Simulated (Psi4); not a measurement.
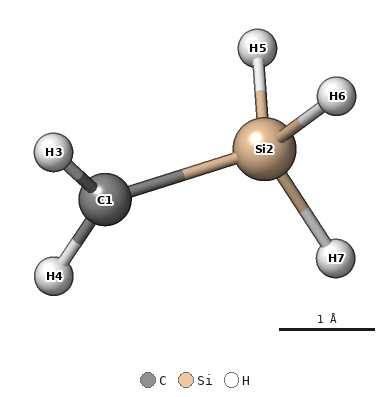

Fig. 1: The input geometry (ball-and-stick view, seen at a tilt; atoms are numbered from 1 in the order of the input). Bond lengths as drawn: C–H 1.09 Å, C–Si 1.84 Å and H–Si 1.49 Å.

## CH₅Si (charge +1): single-point calculation

The run: single-point calculation of CH₅Si, charge +1. Method and program: MP3/def2-TZVP, RHF (Psi4 1.11).

The geometry is that of the parent species in another charge or spin state. The geometry comes from this level: PBE0-D4/def2-TZVP.

Input file (ch5si_ase.py)
```python
import numpy as np
from ase.calculators.psi4 import Psi4
from ase import Atoms

atoms = Atoms(['C', 'Si', 'H', 'H', 'H', 'H', 'H'], positions=[
    [-0.172600, -1.103000, 0.047400],
    [0.132300, 0.709800, -0.029000],
    [-1.139000, -1.522200, 0.308500],
    [0.588300, -1.834800, -0.203800],
    [-0.191200, 1.256600, -1.379100],
    [-0.719700, 1.420100, 0.961800],
    [1.563100, 1.005600, 0.248500],
])
calc = Psi4(atoms=atoms, method='mp3', basis='def2-TZVP', memory='1600MB', num_threads=1, charge=1, multiplicity=1, label='psi4-calc', reference='rhf')
calc.psi4.set_options({'puream': True, 'e_convergence': 1e-09, 'd_convergence': 1e-08, 'scf_type': 'pk', 'num_frozen_docc': 6, 'mp_type': 'conv'})
atoms.calc = calc

print(f'energy: {atoms.get_potential_energy():.6f} eV')
```

Run on 1 thread of AMD EPYC (Zen 3), 192 GiB of memory available, shared host.

Command:
```bash
python ch5si_ase.py
```

The program's output
```
=> Loading Basis Set <=

    Name: DEF2-TZVP
    Role: ORBITAL
    Keyword: BASIS

         ---------------------------------------------------------
                                   SCF
                              RHF Reference
                        1 Threads,   1525 MiB Core
         ---------------------------------------------------------

  ==> Geometry <==

    Molecular point group: c1
    Full point group: C1

    Geometry (in Angstrom), charge = 1, multiplicity = 1:

       Center              X                  Y                   Z               Mass
    ------------   -----------------  -----------------  -----------------  -----------------
         C           -0.211084974938    -1.257386439403     0.054222731948    12.000000000000
         SI           0.093815025062     0.555413560597    -0.022177268052    27.976926534650
         H           -1.177484974938    -1.676586439403     0.315322731948     1.007825032230
         H            0.549815025062    -1.989186439403    -0.196977268052     1.007825032230
         H           -0.229684974938     1.102213560597    -1.372277268052     1.007825032230
         H           -0.758184974938     1.265713560597     0.968622731948     1.007825032230
         H            1.524615025062     0.851213560597     0.255322731948     1.007825032230

  Running in c1 symmetry.

  Rotational constants: A =      2.23180  B =      0.40239  C =      0.38621 [cm^-1]
  Rotational constants: A =  66907.57710  B =  12063.20013  C =  11578.32774 [MHz]
  Nuclear repulsion =   56.021931243613906

  Charge       = 1
  Multiplicity = 1
  Electrons    = 24
  Nalpha       = 12
  Nbeta        = 12

  ==> Algorithm <==

  SCF Algorithm Type is PK.
  DIIS enabled.
  MOM disabled.
  Fractional occupation disabled.
  Guess Type is SAD.
  Energy threshold   = 1.00e-09
  Density threshold  = 1.00e-08
  Integral threshold = 1.00e-12

  ==> Primary Basis <==

  Basis Set: DEF2-TZVP
    Blend: DEF2-TZVP
    Number of shells: 44
    Number of basis functions: 98
    Number of Cartesian functions: 108
    Spherical Harmonics?: true
    Max angular momentum: 3

  ==> Integral Setup <==

  Using in-core PK algorithm.
   Calculation information:
      Number of atoms:                   7
      Number of AO shells:              44
      Number of primitives:             77
      Number of atomic orbitals:       108
      Number of basis functions:        98

      Integral cutoff                 1.00e-12
      Number of threads:                 1

  Performing in-core PK
  Using 23537052 doubles for integral storage.
  We computed 474381 shell quartets total.
  Whereas there are 490545 unique shell quartets.

  ==> DiskJK: Disk-Based J/K Matrices <==

    J tasked:                  Yes
    K tasked:                  Yes
    wK tasked:                  No
    Memory [MiB]:             1144
    Schwarz Cutoff:          1E-12

  Minimum eigenvalue in the overlap matrix is 1.7112756551E-03.
  Reciprocal condition number of the overlap matrix is 2.7975119836E-04.
    Using symmetric orthogonalization.

  ==> Pre-Iterations <==

  SCF Guess: Superposition of Atomic Densities via on-the-fly atomic UHF (no occupation information).

   -------------------------
    Irrep   Nso     Nmo
   -------------------------
     A         98      98
   -------------------------
    Total      98      98
   -------------------------

  ==> Iterations <==

                        Total Energy        Delta E     RMS |[F,P]|

   @RHF iter SAD:  -328.90011035887409   -3.28900e+02   0.00000e+00
   @RHF iter   1:  -329.29279333633190   -3.92683e-01   2.44036e-03 ADIIS/DIIS
   @RHF iter   2:  -329.35454336227343   -6.17500e-02   7.53200e-04 ADIIS/DIIS
   @RHF iter   3:  -329.36349413524823   -8.95077e-03   2.71028e-04 ADIIS/DIIS
   @RHF iter   4:  -329.36526371176649   -1.76958e-03   7.83143e-05 DIIS
   @RHF iter   5:  -329.36544006228388   -1.76351e-04   1.70207e-05 DIIS
   @RHF iter   6:  -329.36544659892110   -6.53664e-06   4.48823e-06 DIIS
   @RHF iter   7:  -329.36544697686526   -3.77944e-07   1.78303e-06 DIIS
   @RHF iter   8:  -329.36544706503003   -8.81648e-08   9.56787e-07 DIIS
   @RHF iter   9:  -329.36544710131125   -3.62812e-08   3.90178e-07 DIIS
   @RHF iter  10:  -329.36544710792140   -6.61015e-09   5.44251e-08 DIIS
   @RHF iter  11:  -329.36544710799694   -7.55449e-11   1.12392e-08 DIIS
   @RHF iter  12:  -329.36544710800024   -3.29692e-12   2.25400e-09 DIIS
  Energy and wave function converged.

  ==> Post-Iterations <==

    Orbital Energies [Eh]
    ---------------------

    Doubly Occupied:

       1A    -68.993163     2A    -11.621767     3A     -6.346055
       4A     -4.453076     5A     -4.451750     6A     -4.451305
       7A     -1.235275     8A     -0.954699     9A     -0.913654
      10A     -0.776639    11A     -0.690226    12A     -0.680644

    Virtual:

      13A     -0.268535    14A     -0.071666    15A     -0.034898
      16A     -0.019821    17A     -0.010219    18A      0.003336
      19A      0.007225    20A      0.085881    21A      0.096757
      22A      0.107358    23A      0.121624    24A      0.153739
      25A      0.159065    26A      0.172777    27A      0.194793
      28A      0.262248    29A      0.274073    30A      0.310416
      31A      0.323441    32A      0.378185    33A      0.406866
      34A      0.432904    35A      0.440502    36A      0.530495
      37A      0.549244    38A      0.655381    39A      0.724287
      40A      0.806066    41A      0.824568    42A      0.873676
      43A      0.903726    44A      1.010474    45A      1.045075
      46A      1.063958    47A      1.073289    48A      1.097233
      49A      1.105906    50A      1.120124    51A      1.130424
      52A      1.255627    53A      1.274794    54A      1.304790
      55A      1.383131    56A      1.384964    57A      1.399624
      58A      1.557904    59A      1.589139    60A      1.606070
      61A      1.781615    62A      1.822350    63A      1.868014
      64A      1.888870    65A      1.933532    66A      1.934292
      67A      1.968215    68A      2.041186    69A      2.073644
      70A      2.147012    71A      2.161170    72A      2.369822
      73A      2.398250    74A      2.424670    75A      2.515834
      76A      2.556179    77A      2.559235    78A      2.686889
      79A      2.736680    80A      2.885420    81A      2.894117
      82A      2.964741    83A      3.024968    84A      3.086770
      85A      3.126632    86A      3.211598    87A      3.271463
      88A      3.306326    89A      3.372073    90A      3.489355
      91A      3.525902    92A      4.180836    93A      4.374103
      94A      6.518556    95A      6.550655    96A      6.786212
      97A     11.481247    98A     22.645634

    Final Occupation by Irrep:
              A
    DOCC [    12 ]
    NA   [    12 ]
    NB   [    12 ]

  @RHF Final Energy:  -329.36544710800024

   => Energetics <=

    Nuclear Repulsion Energy =             56.0219312436139063
    One-Electron Energy =                -559.6382516520432091
    Two-Electron Energy =                 174.2508733004290775
    Total Energy =                       -329.3654471080002395

Computation Completed

Properties will be evaluated at   0.000000,   0.000000,   0.000000 [a0]

Properties computed using the SCF density matrix

 Multipole Moments:

 ------------------------------------------------------------------------------------
     Multipole            Electronic (a.u.)      Nuclear  (a.u.)        Total (a.u.)
 ------------------------------------------------------------------------------------

 L = 1.  Multiply by 2.5417464519 to convert [e a0] to [Debye]
 Dipole X            :         -0.2124017           -0.0831940           -0.2955957
 Dipole Y            :         -1.2251218           -0.4065953           -1.6317172
 Dipole Z            :          0.0350635           -0.0285948            0.0064687
 Magnitude           :                                                    1.6582881

 ------------------------------------------------------------------------------------

	total time  =          4 seconds =       0.07 minutes
 MINTS: Wrapper to libmints.

   Calculation information:
      Number of threads:                 1
      Number of atoms:                   7
      Number of AO shells:              44
      Number of SO shells:              44
      Number of primitives:             77
      Number of atomic orbitals:       108
      Number of basis functions:        98

      Number of irreps:                  1
      Integral cutoff                 1.00e-12
      Number of functions per irrep: [  98 ]

 OEINTS: Overlap, kinetic, potential, dipole, and quadrupole integrals
         stored in file 35.

      Computing two-electron integrals...done
      Computed 11251821 non-zero two-electron integrals.
        Stored in file 33.

  Module OCC Options:
  ----------------------------------------------------------------------------
  ACTIVE                        => (empty)
  BASIS_RELATIVISTIC            => (empty)
  BENCH                         => (empty)
  CACHELEVEL                    => (empty)
  CCL_ENERGY                    => (empty)
  CC_MAXITER                    => (empty)
  CC_TYPE                       => (empty)
  CEPA_OS_SCALE                 => (empty)
  CEPA_SOS_SCALE                => (empty)
  CEPA_SS_SCALE                 => (empty)
  CEPA_TYPE                     => (empty)
  CI_TYPE                       => (empty)
  CUBEPROP_BASIS_FUNCTIONS      => (empty)
  CUBEPROP_FILEPATH             => (empty)
  CUBEPROP_ISOCONTOUR_THRESHOLD => (empty)
  CUBEPROP_ORBITALS             => (empty)
  CUBEPROP_TASKS                => (empty)
  CUBIC_BASIS_TOLERANCE         => (empty)
  CUBIC_BLOCK_MAX_POINTS        => (empty)
  CUBIC_GRID_OVERAGE            => (empty)
  CUBIC_GRID_SPACING            => (empty)
  CUTOFF                        => (empty)
  DDX                           => (empty)
  DEBUG                         => (empty)
  DERTYPE                       => (empty)
  DF_BASIS_CC                   => (empty)
  DIE_IF_NOT_CONVERGED          => (empty)
  DIIS_MAX_VECS                 => (empty)
  DIIS_MIN_VECS                 => (empty)
  DKH_ORDER                     => (empty)
  DOCC                          => (empty)
  DO_DIIS                       => (empty)
  DO_LEVEL_SHIFT                => (empty)
  DO_SCS                        => (empty)
  DO_SOS                        => (empty)
  E3_SCALE                      => (empty)
  EA_POLES                      => (empty)
  EKT_EA                        => (empty)
  EKT_IP                        => (empty)
  EP_EA_POLES                   => (empty)
  EP_IP_POLES                   => (empty)
  EP_MAXITER                    => (empty)
  EXTERNAL_POTENTIAL_SYMMETRY   => (empty)
  E_CONVERGENCE                 => 1e-09           !
  FREEZE_CORE                   => (empty)
  FREEZE_CORE_POLICY            => (empty)
  FROZEN_DOCC                   => (empty)
  FROZEN_UOCC                   => (empty)
  INTEGRAL_PACKAGE              => (empty)
  IP_POLES                      => (empty)
  LEVEL_SHIFT                   => (empty)
  LITERAL_CFOUR                 => (empty)
  LS_THC_BASIS_TOLERANCE        => (empty)
  LS_THC_DF                     => (empty)
  LS_THC_PRUNING_SCHEME         => (empty)
  LS_THC_RADIAL_POINTS          => (empty)
  LS_THC_SPHERICAL_POINTS       => (empty)
  LS_THC_S_EPSILON              => (empty)
  LS_THC_WEIGHTS_TOLERANCE      => (empty)
  MAT_NUM_COLUMN_PRINT          => (empty)
  MAX_MOGRAD_CONVERGENCE        => (empty)
  MAX_RADIAL_MOMENT             => (empty)
  MBIS_D_CONVERGENCE            => (empty)
  MBIS_MAXITER                  => (empty)
  MBIS_PRUNING_SCHEME           => (empty)
  MBIS_RADIAL_POINTS            => (empty)
  MBIS_SPHERICAL_POINTS         => (empty)
  MOGRAD_DAMPING                => (empty)
  MOLDEN_WITH_VIRTUAL           => (empty)
  MO_MAXITER                    => (empty)
  MO_READ                       => (empty)
  MO_STEP_MAX                   => (empty)
  MO_WRITE                      => (empty)
  MP2_OS_SCALE                  => (empty)
  MP2_SOS_SCALE                 => (empty)
  MP2_SOS_SCALE2                => (empty)
  MP2_SS_SCALE                  => (empty)
  MP2_TYPE                      => (empty)
  MP_TYPE                       => CONV            !
  NAT_ORBS                      => (empty)
  NUM_FROZEN_DOCC               => 6               !
  NUM_FROZEN_UOCC               => (empty)
  NUM_GPUS                      => (empty)
  OCC_ORBS_PRINT                => (empty)
  OEPROP                        => (empty)
  OPT_METHOD                    => (empty)
  ORBITAL_OPTIMIZER_PACKAGE     => (empty)
  ORB_OPT                       => FALSE           !
  ORB_RESP_SOLVER               => (empty)
  ORTH_TYPE                     => (empty)
  OS_SCALE                      => (empty)
  PARENT_SYMMETRY               => (empty)
  PCG_BETA_TYPE                 => (empty)
  PCG_CONVERGENCE               => (empty)
  PCG_MAXITER                   => (empty)
  PCM                           => (empty)
  PE                            => (empty)
  PRINT                         => (empty)
  PRINT_NOONS                   => (empty)
  PROPERTIES                    => (empty)
  PROPERTIES_ORIGIN             => (empty)
  PUREAM                        => TRUE            !
  QC_MODULE                     => (empty)
  RAS1                          => (empty)
  RAS2                          => (empty)
  RAS3                          => (empty)
  RAS4                          => (empty)
  RELATIVISTIC                  => (empty)
  RELAXED                       => (empty)
  REMP_A                        => (empty)
  RESTRICTED_DOCC               => (empty)
  RESTRICTED_UOCC               => (empty)
  RMS_MOGRAD_CONVERGENCE        => (empty)
  R_CONVERGENCE                 => (empty)
  SCF_TYPE                      => PK              !
  SCREENING                     => (empty)
  SCS_TYPE                      => (empty)
  SOCC                          => (empty)
  SOS_TYPE                      => (empty)
  SPIN_SCALE_TYPE               => NONE            !
  SS_SCALE                      => (empty)
  SYMMETRIZE                    => (empty)
  TPDM_ABCD_TYPE                => (empty)
  WFN                           => (empty)
  WFN_TYPE                      => OMP3            !
  WRITER_FILE_LABEL             => (empty)
  ZORA_BASIS_TOLERANCE          => (empty)
  ZORA_NR_DEBUG                 => (empty)
  ZORA_PRUNING_SCHEME           => (empty)
  ZORA_RADIAL_POINTS            => (empty)
  ZORA_SPHERICAL_POINTS         => (empty)

 ==============================================================================
 ==============================================================================
 ==============================================================================

                             MP3

 ==============================================================================
 ==============================================================================
 ==============================================================================

	MO spaces per irreps...

	IRREP   FC    OCC   VIR  FV
	==============================
	   A     6     6    86    0
	==============================

	Computing MP2 energy using SCF MOs (Canonical MP2)...
	==============================================================================
	Nuclear Repulsion Energy (a.u.)    :    56.02193124361391
	SCF Energy (a.u.)                  :  -329.36544710800024
	REF Energy (a.u.)                  :  -329.36544710800024
	Alpha-Alpha Contribution (a.u.)    :    -0.01747505570137
	Alpha-Beta Contribution (a.u.)     :    -0.20444402845737
	Beta-Beta Contribution (a.u.)      :    -0.01747505570137
	Scaled_SS Correlation Energy (a.u.):    -0.01165003713425
	Scaled_OS Correlation Energy (a.u.):    -0.24533283414884
	SCS-MP2 Total Energy (a.u.)        :  -329.62242997928331
	SOS-MP2 Total Energy (a.u.)        :  -329.63122434499479
	SCSN-MP2 Total Energy (a.u.)       :  -329.42695930406910
	SCS-MP2-VDW Total Energy (a.u.)    :  -329.64461052012712
	SOS-PI-MP2 Total Energy (a.u.)     :  -329.65166874784057
	MP2 Correlation Energy (a.u.)      :    -0.23939413986011
	MP2 Total Energy (a.u.)            :  -329.60484124786035
	==============================================================================

	Computing MP3 energy using SCF MOs (Canonical MP3)...
	==============================================================================
	Nuclear Repulsion Energy (a.u.)    :    56.02193124361391
	SCF Energy (a.u.)                  :  -329.36544710800024
	REF Energy (a.u.)                  :  -329.36544710800024
	Alpha-Alpha Contribution (a.u.)    :    -0.01879029586014
	Alpha-Beta Contribution (a.u.)     :    -0.23980704995629
	Beta-Beta Contribution (a.u.)      :    -0.01879029586014
	MP2.5 Correlation Energy (a.u.)    :    -0.25839089076834
	MP2.5 Total Energy (a.u.)          :  -329.62383799876858
	SCS-MP3 Total Energy (a.u.)        :  -329.63192835473740
	3rd Order Energy (a.u.)            :    -0.03799350181646
	MP3 Correlation Energy (a.u.)      :    -0.27738764167656
	MP3 Total Energy (a.u.)            :  -329.64283474967681
	==============================================================================

	total time  =         14 seconds =       0.23 minutes
```

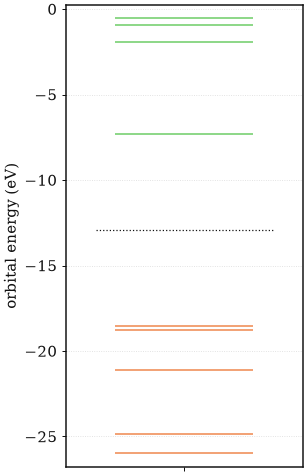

Fig. 2: Orbital energies near the frontier (SCF reference); the dotted line parts filled from empty levels, and levels within 0.02 eV of each other stand side by side. Highest filled −18.52 eV, lowest empty −7.31 eV, 11.21 eV apart.

Results in brief

| quantity | value |
| --- | --- |
| outcome | converged |
| total energy | −329.642835 hartree |
| SCF energy | −329.365447 hartree |
| MP2 energy | −329.604841 hartree |
| correlation energy | −0.277388 hartree |
| basis functions | 98 |
| HOMO of the SCF reference | −18.52 eV |
| LUMO of the SCF reference | −7.31 eV |
| wall time | 23 s |
| peak memory | 1 GiB |
